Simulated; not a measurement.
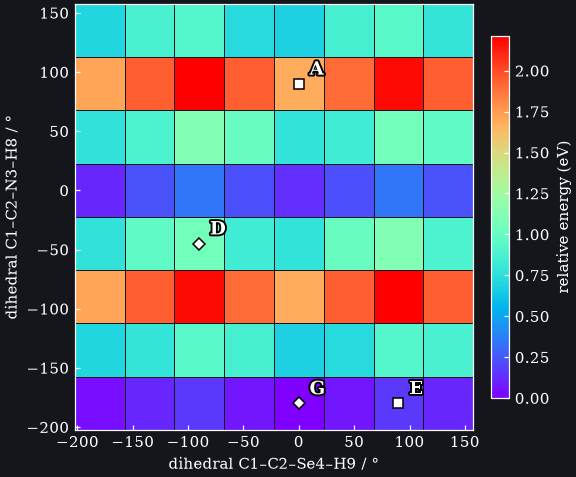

C₂H₅NSe, SMILES CC(=N)[SeH]. First axis: dihedral C1–C2–Se4–H9. Second axis: dihedral C1–C2–N3–H8. Nothing is relaxed (all other coordinates rigid). Grid: 8 × 8 points. Points are written as (first, second). Energies: eV, counted from the lowest grid point. Energies and slopes of some neighbouring points disagree (a jump in structure or state, or too coarse a mesh). The dihedral twists a double bond; near 90° a spin-restricted reference is unreliable. Computed with an electronic-structure code, RKS BHLYP-D4/def2-TZVP.

The picture shows one coloured cell a grid point, lettered points.

### Is D the lowest point of the computed grid?

No. D lies 1.05 eV above the lowest grid point, which is at (0°, −180°).

### Rank the lettered points by energy, lowest first.

G (0.00 eV), E (0.16 eV), D (1.05 eV), A (1.69 eV).

Time and hardware: the run behind this (9 atoms in its input) needed 13 min of wall time on one thread of Arm Neoverse V1. The host was shared with other jobs. The program was a development build.
